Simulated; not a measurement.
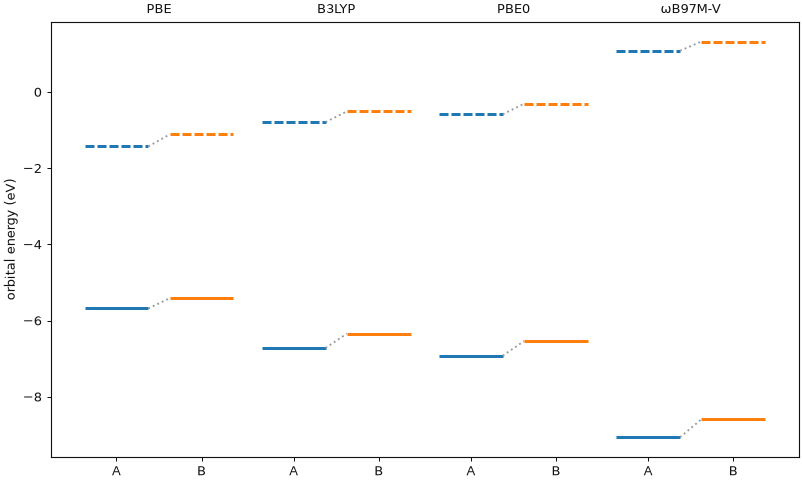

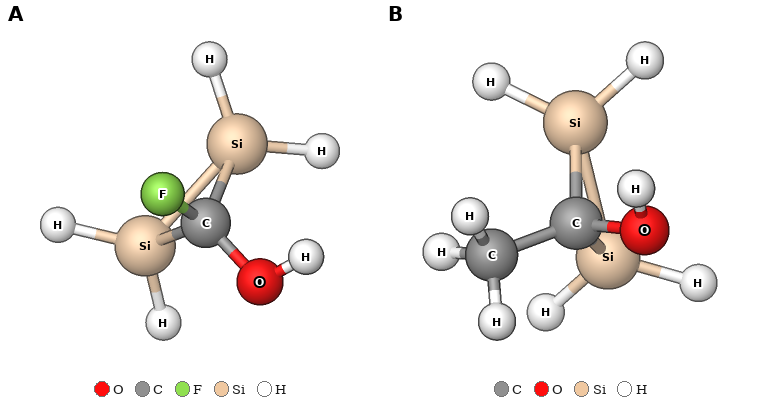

One change: A, CH₅FOSi₂ (SMILES OC1(F)[SiH2][SiH2]1), becomes B, C₂H₈OSi₂ (SMILES CC1(O)[SiH2][SiH2]1). F on C is replaced by CH₃. HOMO (solid) and LUMO (dashed) computed in def2-TZVPP at PBE0-D4/def2-TZVP geometries, both minima by their frequencies, gas phase. Empty levels above zero depend strongly on the basis.

**What does the change do to HOMO and LUMO?**

PBE: the HOMO rises by 0.27 eV, the LUMO rises by 0.32 eV, and the separation goes from 4.25 to 4.30 eV. B3LYP: the HOMO rises by 0.37 eV, the LUMO rises by 0.28 eV, and the separation goes from 5.93 to 5.83 eV. PBE0: the HOMO rises by 0.39 eV, the LUMO rises by 0.28 eV, and the separation goes from 6.34 to 6.23 eV. ωB97M-V: the HOMO rises by 0.47 eV, the LUMO rises by 0.24 eV, and the separation goes from 10.15 to 9.92 eV.

**Do the functionals agree on the effect?**

They agree on the direction for both levels; the HOMO shift lies between 0.27 and 0.47 eV and the LUMO shift between 0.24 and 0.32 eV, while the separations themselves differ by up to 5.9 eV between functionals.
